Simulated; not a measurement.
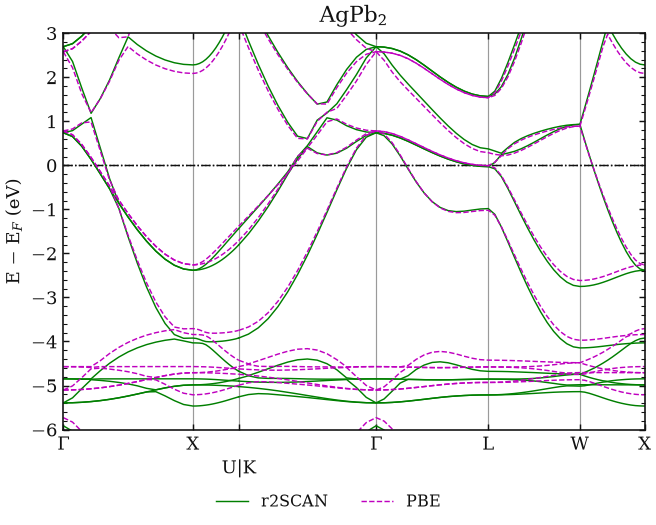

Band structures of AgPb$_{2}$, space group Fm-3m, 3 atoms in the cell, by two methods on the same cell. Each is counted from its own Fermi level.

Q: What changes from one method to the other?

A: Both give a metal. The 4 bands that come within 1 eV of the Fermi level differ by 0.09 eV on average and by 0.23 eV at most (between X and U).

Settings. r2SCAN: DFT r2SCAN, scalar-relativistic, plane waves, PAW, no spin polarisation, 12×12×12 k mesh, 500 eV cutoff, Gaussian smearing of 0.1 eV. PBE: DFT PBE, scalar-relativistic, plane waves, PAW, no spin polarisation, 12×12×12 k mesh, 420 eV cutoff, Gaussian smearing of 0.1 eV.

The structure is an invented one, so it need not be a known or stable phase. Spin-orbit coupling is left out, which matters for Pb.

Wall times with 3 atoms in the input: PBE single point, 38 s; r2SCAN single point, 73 s. They ran on one thread of Arm Neoverse V1. Each time covers all that its run computed. The hosts were shared, and the program was a development build.
